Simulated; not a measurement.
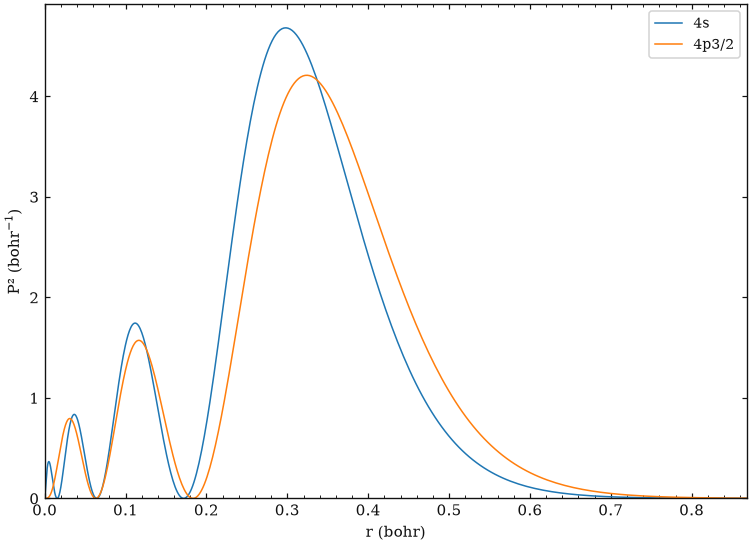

U⁴¹⁺ (Z = 92, 51 electrons) in the configuration [Kr] 4d10 4f5 (4f5/2: 5). The calculation used the in-house radial solver at this level: Dirac Kohn-Sham, BLYP, spin-unpolarised, spherical densities, point nucleus.

The plot shows the radial probability densities P² (large components) of 4s and 4p3/2.

### Describe it and give its main numbers.

4s: outer maximum at 0.298 bohr, ⟨r⟩ = 0.307 bohr, 3 nodes, eigenvalue −2902 eV; 4p3/2: outer maximum at 0.324 bohr, ⟨r⟩ = 0.334 bohr, 2 nodes, eigenvalue −2484 eV.

Time and hardware: the run behind this needed 0.11 s of wall time on one thread (processor not recorded).
